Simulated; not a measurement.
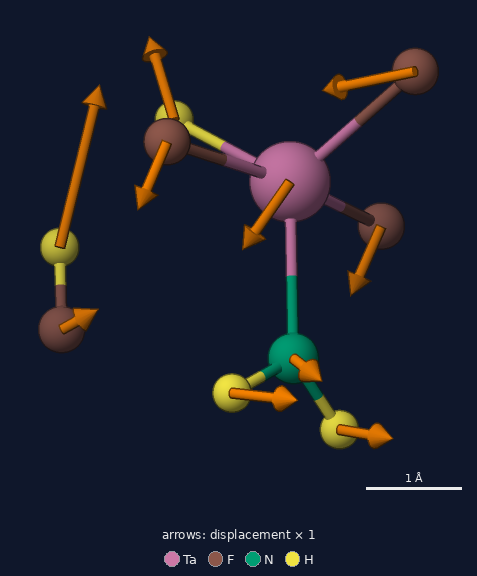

This is a relaxation of TaNH$_{4}$F$_{4}$. The starting structure is drawn; orange arrows show the displacements, at their true length. The two geometries are superimposed by the best rigid fit.

Style: ball-and-stick. Shown from a free direction.

The run was meant to prepare an end point of a later path (reaction) calculation, from a guessed geometry; whether the relaxed structure still is that end point isn't judged here.

Computed with an electronic-structure code, RKS r2SCAN-D4/def2-SVP. Settings: no spin polarisation; force threshold 0.03 eV/Å; at most 50 steps.

Question: What did the optimiser do to the structure, and how much energy did it gain?

Answer: Over 22 accepted moves (23 points after the start) the energy falls by 1.866 eV. Largest force component: 0.31 eV/Å at the start, 0.021 eV/Å at the end. The line search rejected the trial step at point 6 of the run, counted from 0. An H atom moves most after the best rigid fit: 1.79 Å. By element the largest moves are H 1.79 Å, F 1.21 Å, Ta 0.90 Å, N 0.51 Å. Near-neighbour distances that change, for instance: F–H 0.928 → 2.481 Å, F–Ta 3.127 → 1.884 Å, H–H 1.857 → 0.760 Å, H–Ta 1.798 → 2.868 Å. New bonds form, among them: F–Ta (3.13 → 1.88 Å), H–H (1.86 → 0.76 Å). Bonds break, among them: F–H (0.93 → 2.48 Å), H–Ta (1.80 → 2.87 Å). Among the angles between lasting bonds that change: F–Ta–F 167.2° → 177.1°, F–Ta–F 96.0° → 90.6°, N–Ta–F 117.9° → 113.7°. The run took 64 s on 4 threads of Arm Neoverse V2 (shared host), peak memory 0.22 GiB.
